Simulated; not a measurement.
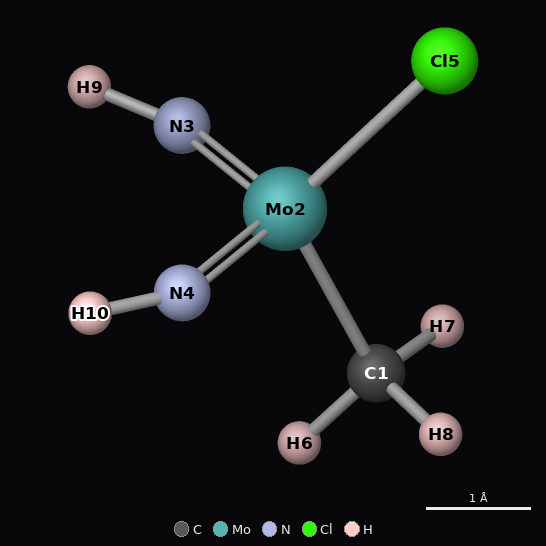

Atoms carry their numbers in the input. Charge 0, singlet. The computed structure is the end point of a PBE-D4/def2-SVP optimisation. No frequency run is at hand to confirm it as a minimum.

List the bonds and their lengths.

```
   bond  length (Å)
 C1–Mo2       2.110
  C1–H6       1.107
  C1–H7       1.111
  C1–H8       1.110
 Mo2–N3       1.738
 Mo2–N4       1.737
Mo2–Cl5       2.310
  N3–H9       1.028
 N4–H10       1.028
```

Cost: the calculation behind this (10 atoms in its input) needed 9.5 s of wall time on 4 threads of Intel Xeon 6975P-C. The host was shared, and the program was a development build.
